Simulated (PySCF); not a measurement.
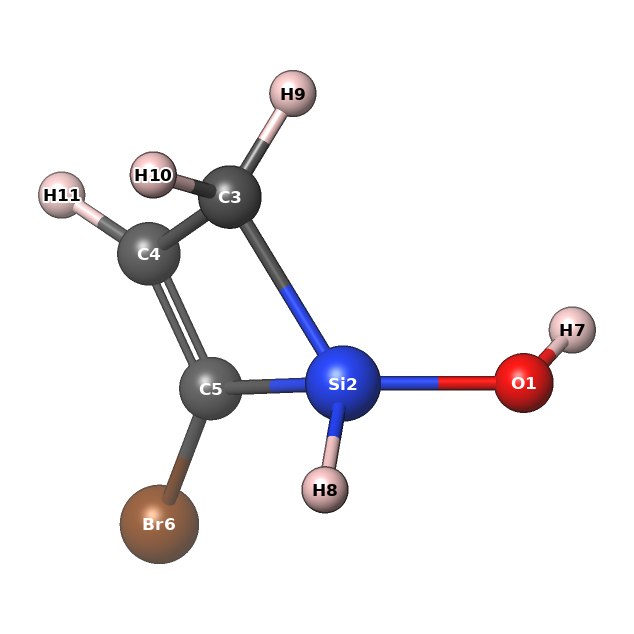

Atoms fade into the background with distance from the viewer. The computed structure is the end point of a GFN2-xTB optimisation. No frequency run is at hand to confirm it as a minimum.

Which atoms or bonds are stereogenic?

Centres: Si2.

What are the Cahn–Ingold–Prelog descriptors?

Si2: S (priorities O1 > C5 > C3 > H8).

The TDDFT CAM-B3LYP/def2-SVPD run behind this (11 atoms in its input) took 68 s (wall time) on one thread of Arm Neoverse N1, with a peak memory of 0.8 GiB. The host was shared with other jobs.
